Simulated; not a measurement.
# Structure of BiCl₃

BiCl₃ in the orthorhombic space group Cmcm, with a = 7.660 Å, b = 8.212 Å and c = 10.886 Å. The picture shows the structure after relaxing cell and atoms with PBE.

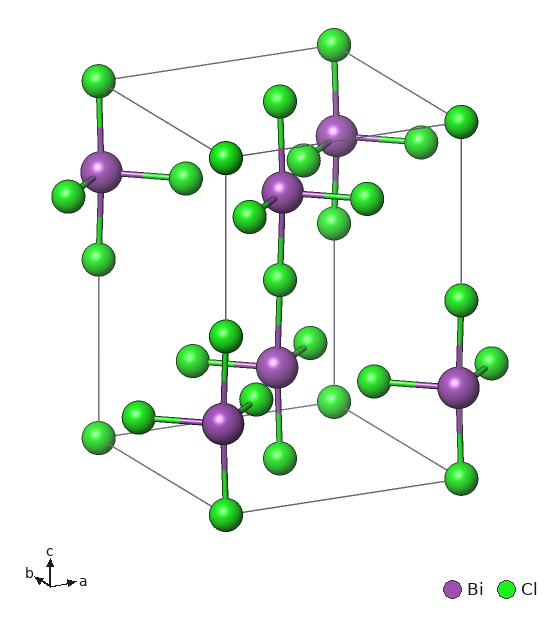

Thin lines mark the conventional cell. Atoms beyond the cell are drawn where they complete the neighbours of those inside.

Around each Bi lie four Cl, two at 2.53 Å and two at 2.73 Å. The bonds drawn link the atoms into chains.

The conventional cell holds 4 formula units in 684.8 Å³, which makes a density of 3.06 g/cm³. The structure was constructed for the calculation and doesn't come from an experiment.

Measured cost: 33 s on 4 threads of Arm Neoverse V2, shared host (cell relaxation, PBE, BiCl3, 8 atoms, k-mesh 4×4×4, cutoff 420 eV).
